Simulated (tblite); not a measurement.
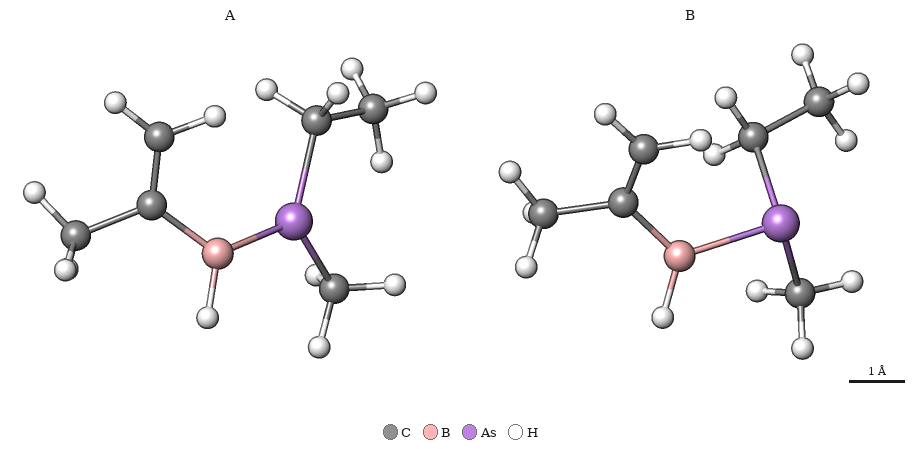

Two geometries of C$_{6}$H$_{14}$AsB, drawn at one scale. One is the start of a relaxation, the other its converged end. A ball-and-stick model, seen at a tilt.

Method: tblite 0.8.0, GFN2-xTB geometry optimisation, gas phase. 

Which geometry has the lower energy?

Answer. Structure B is the relaxed one. After 181 geometry steps the energy has fallen by 42.2 kcal/mol. An H atom moves most after the best rigid fit: 1.47 Å. Largest moves by element: H 1.47 Å, As 0.78 Å, C 0.65 Å, B 0.25 Å. Among the contacts that change: As–C 1.902 → 2.007 Å, As–C 1.886 → 1.988 Å, C–H 1.127 → 1.089 Å, B–H 1.194 → 1.176 Å. Bond angles that change, for instance: C–As–C 120.2° → 97.8°, B–As–C 120.0° → 98.0°, B–As–C 119.3° → 97.5°. Among other motions, groups turn about C–C by about 50°. Cost: 2.5 s on 1 thread of Arm Neoverse N1, on a shared host.
